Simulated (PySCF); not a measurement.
## Electronic structure of C₄H₆F₂OSi in real space

Input

```
{"job": {"kind": "nmr", "xc": "PBE0", "basis": "pcSseg-1"}, "charge": 0, "multiplicity": 1}
C      2.883213     0.705759    -0.173115
C      1.839121    -0.074731     0.083411
C      0.490941     0.482551     0.313078
O      0.276920     1.680887     0.320142
Si    -0.944756    -0.766028     0.620790
F     -0.579871    -2.088494    -0.238227
C     -2.545507     0.001846    -0.083725
F     -3.661997    -0.647341     0.406601
H      2.758118     1.776333    -0.217198
H      3.871913     0.315758    -0.345911
H      1.924223    -1.150341     0.126003
H     -1.059179    -1.215280     1.996034
H     -2.652532     1.052947     0.195344
H     -2.601286    -0.074339    -1.174737
```

Run with:

```sh
OMP_NUM_THREADS=1 python probes_run.py task.json out
```

Geometry: GFN2-xTB.

Level of theory: PBE0/pcSseg-1, SCF density, gas phase, non-relativistic in PySCF.

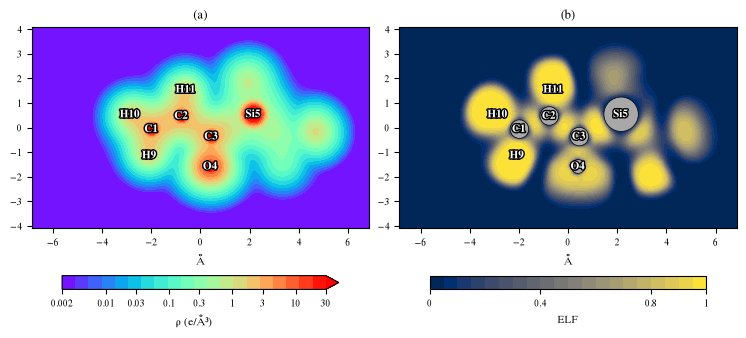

Figure 1. (a) electron density; (b) ELF on the plane of atoms O4, C3 and Si5. Grey discs cover the atomic cores in the ELF map.

Question: Interpret the plot.

Answer: Atoms in the plane: C, O, Si and H. C–O (1.22 Å): the density is about 3.2 e/Å³ at the midpoint; the ELF peaks at about 0.85 between the atoms; a multiple bond. C–C (1.33 Å): the density is about 2.3 e/Å³ at the midpoint; the ELF peaks at about 0.95 between the atoms; a multiple bond. C–Si (1.93 Å): ρ at the midpoint is about 0.94 e/Å³; the ELF peaks at about 1 between the atoms (a covalent bond). C–H (1.08 Å): the density is about 2.1 e/Å³ at the midpoint; the ELF climbs to about 1 towards the hydrogen, as it does in any bond to H; a covalent bond by its length. C–C (1.48 Å): ρ is about 1.8 e/Å³ halfway; the ELF peaks at about 0.95 between the atoms; a covalent bond. The ELF also peaks beside O4 and F8, away from the bonds: lone-pair regions.

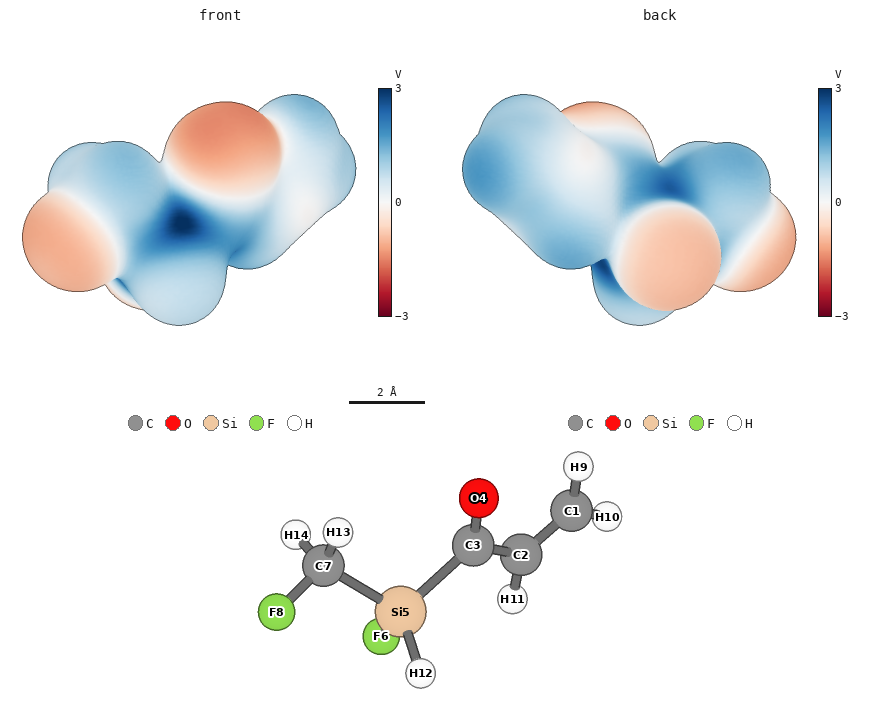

Figure 2. The molecular electrostatic potential painted on the density surface at 0.004 e/bohr³, seen from the front and from behind; the colour scale runs from red (negative) to blue (positive). The bare structure is drawn below in the same view.

Question: Where is the surface potential most negative and most positive?

Answer: The most negative region (about −1.4 V) lies over O4, the most positive (about +2.8 V) over Si5. O4 is a likely acceptor of a hydrogen bond.

Timing: the PBE0/pcSseg-1 NMR shielding run behind this (14 atoms in its input) took 90 s of wall time on one thread of Intel Xeon at 2.5 GHz, with a peak memory of 0.78 GiB. The host was shared with other jobs.
